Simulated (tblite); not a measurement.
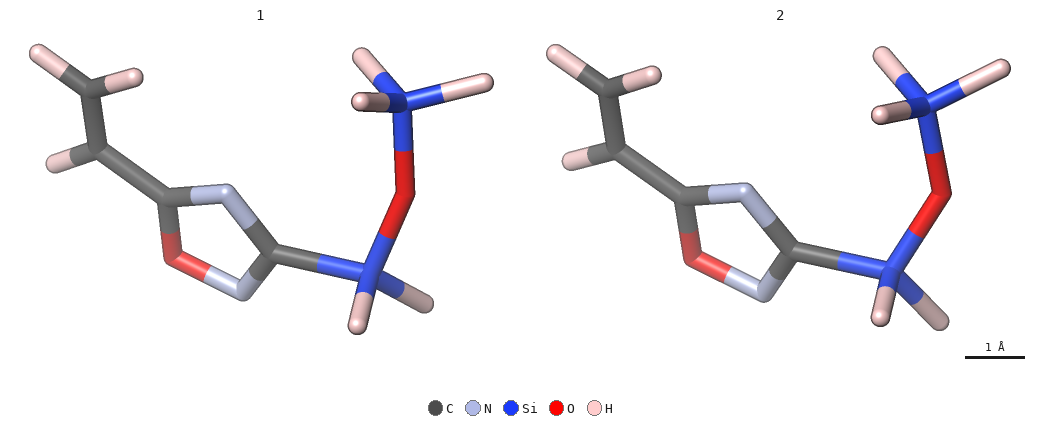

Two geometries of C$_{4}$H$_{8}$N$_{2}$O$_{2}$Si$_{2}$, drawn at one scale. One is the start of a relaxation, the other its converged end. Style: stick. Shown at a tilt.

All numbers below come from tblite 0.8.0, GFN2-xTB geometry optimisation, gas phase. 

Which of the two is the end point?

Answer. Structure 1 is the relaxed one. After 54 geometry steps the energy has fallen by 0.368 eV. The atom that moves furthest after the best rigid fit is an O atom (0.34 Å). Largest moves by element: O 0.34 Å, H 0.32 Å, Si 0.08 Å, C 0.06 Å, N 0.05 Å. Among the contacts that change: O–Si 1.657 → 1.613 Å, C–N 1.345 → 1.304 Å, C–C 1.401 → 1.442 Å, C–O 1.381 → 1.342 Å. Bond angles that change, for instance: Si–O–Si 137.4° → 155.4°, H–Si–H 106.3° → 115.6°, C–Si–O 113.9° → 107.8°. Among other motions, torsion angles change about O–Si by about 20°.

Cost: the GFN2-xTB geometry optimisation behind this (18 atoms in its input) needed 0.86 s of wall time on one thread of Arm Neoverse N1, with a peak memory of 0.18 GiB. The host was shared with other jobs.
